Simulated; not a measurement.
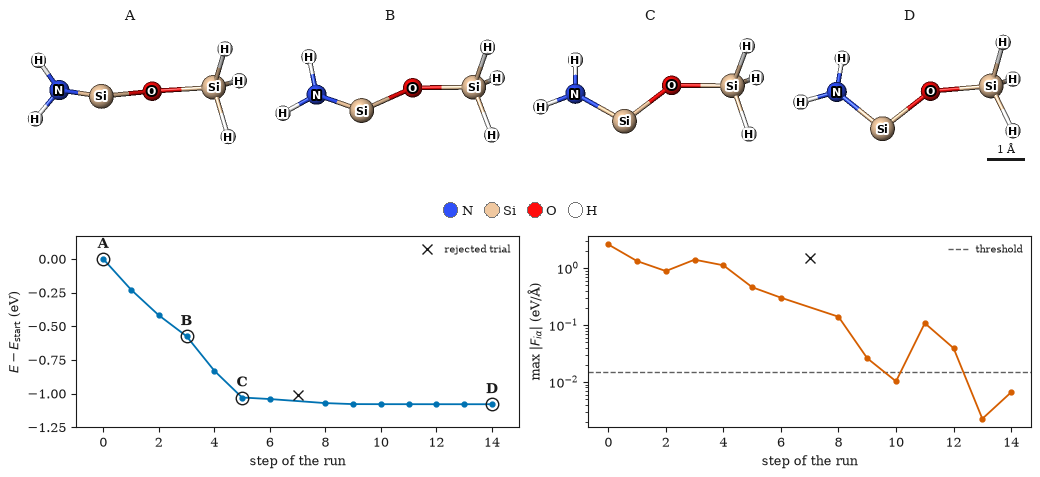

Frames of a relaxation of Si₂NH₅O, marked on the history of the run. A ball-and-stick model, seen face on.

The run prepares an end point of a later path (inversion) calculation, from a guessed geometry.

Method: RKS B3LYP-D4/def2-SVP.

Input
```yaml
crystal:
  periodic: [false, false, false]
  atoms:
    - { symbol: "N", position_ang: [-0.8457, 2.157, -0.8335] }
    - { symbol: Si, position_ang: [-0.9433, 1.1436, 0.4827] }
    - { symbol: O, position_ang: [0.0051, -0.0993, 0.004] }
    - { symbol: Si, position_ang: [0.6659, -1.5335, 0.6152] }
    - { symbol: H, position_ang: [-0.40424, 3.02456, -0.64699] }
    - { symbol: H, position_ang: [-1.76354, 2.39591, -1.20053] }
    - { symbol: H, position_ang: [-0.5356, -2.4273, 0.9145] }
    - { symbol: H, position_ang: [1.519, -2.1745, -0.3827] }
    - { symbol: H, position_ang: [1.3456, -1.2804, 1.9169] }
basis:
  gaussian: { orbitals: def2-SVP }
hamiltonian:
  xc: b3lyp
  dispersion: d4
relax:
  f_tol: 0.015
  max_steps: 40
```

Command:
```bash
dft run input.yaml --threads 1 --pin off --max-ram 2048MiB --backend cpu --events-out ev --progress --plain --runs-dir out
```

### What happens along the run?

The largest move after the best rigid fit is that of Si2, 0.95 Å. Largest moves by element: Si 0.95 Å, H 0.72 Å, N 0.22 Å, O 0.19 Å. Near-neighbour distances that change, for instance: N1–Si2 1.664 → 1.721 Å, Si2–O3 1.635 → 1.689 Å, Si4–H7 1.527 → 1.494 Å, O3–Si4 1.693 → 1.662 Å. Among the angles between lasting bonds that change: Si2–N1–H5 114.2° → 124.7°, Si2–N1–H6 112.1° → 122.5°, H5–N1–H6 105.3° → 112.8°. Groups turn about O3–Si4 by about 65°. The energy falls by 1.079 eV in 13 accepted moves (14 points after the start). Largest force component: 2.6 eV/Å at the start, 0.0066 eV/Å at the end. The line search rejected the trial step at point 7 of the run. The forces were under the threshold at step 10, but the run went on from there. Cost: 51 s on 1 thread of Arm Neoverse V1 (shared host), peak memory 0.17 GiB. From step 0 to 3: H5 moves most (0.42 Å), energy −0.573 eV. From step 3 to 5: Si2 moves most (0.40 Å), energy −0.455 eV. From step 5 to 14: Si2 moves most (0.24 Å), energy −0.050 eV.
